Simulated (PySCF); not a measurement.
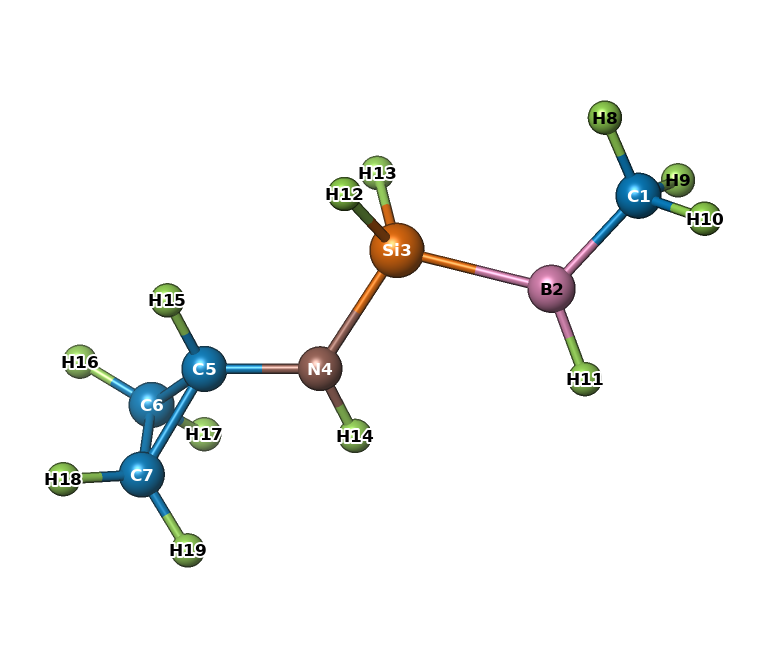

The atoms are numbered. The computed structure is the end point of a GFN2-xTB optimisation. No frequency run is at hand to confirm it as a minimum.

Estimate the angles C1–B2–H11, B2–C1–H9, B2–C1–H10, B2–Si3–N4, N4–Si3–H12, N4–Si3–H13, N4–C5–H15, C5–C6–C7, C5–C6–H17, C5–C7–H18, C6–C5–H15, C7–C6–H17.

```csv
angle,degrees
C1–B2–H11,116.7
B2–C1–H9,107.1
B2–C1–H10,113.8
B2–Si3–N4,109.6
N4–Si3–H12,103.4
N4–Si3–H13,111.4
N4–C5–H15,110.9
C5–C6–C7,59.7
C5–C6–H17,117.9
C5–C7–H18,118.8
C6–C5–H15,117.1
C7–C6–H17,117.6
```

The TDDFT PBE0/def2-SVPD run behind this (19 atoms in its input) took 74 s of wall time on one thread of Intel Xeon at 2.7 GHz, with a peak memory of 0.96 GiB. The host was shared with other jobs.
